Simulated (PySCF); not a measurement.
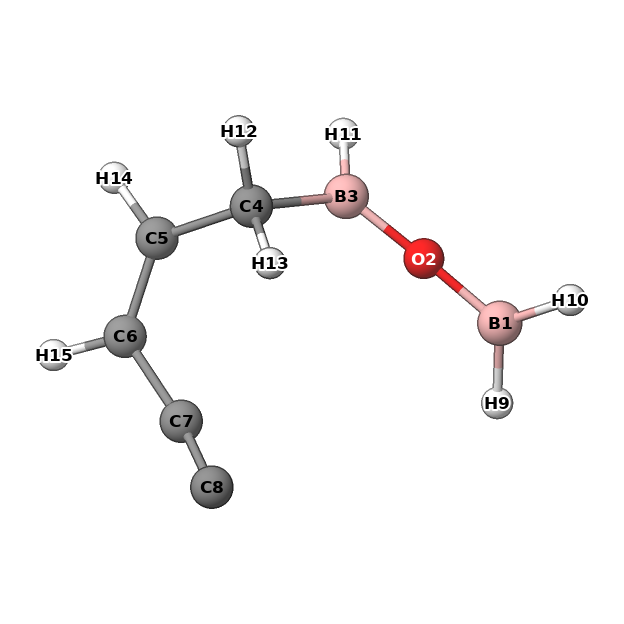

The species is neutral and a spin doublet. The geometry was computed by an optimisation with GFN2-xTB. No frequency run is at hand to confirm it as a minimum. Level of theory: UKS B3LYP, pcH-1 on B C H O, non-relativistic (PySCF 2.14.0).

Give the isotropic hyperfine couplings (Fermi-contact term alone) of B1, O2, B3, C4, C5, C6, C7, C8, H9, H10, H11, H12, H13, H14, H15.

```csv
atom,isotope,a_iso (MHz)
B1,11B,0.0
O2,17O,−1.8
B3,11B,27.5
C4,13C,−8.1
C5,13C,21.0
C6,13C,−12.1
C7,13C,26.1
C8,13C,200.6
H9,1H,1.6
H10,1H,0.2
H11,1H,1.4
H12,1H,25.0
H13,1H,10.1
H14,1H,−19.1
H15,1H,−0.3
```

The geometry is semi-empirical. Around B such bond lengths and angles can be off by a tenth of an ångström or more and by several degrees, and values that hang on the shape move with them.

Run time: the PySCF run behind this (15 atoms in its input) took 70 s (wall time) on one thread of Arm Neoverse V1, with a peak memory of 0.97 GiB. The host was shared with other jobs, which can slow a run.
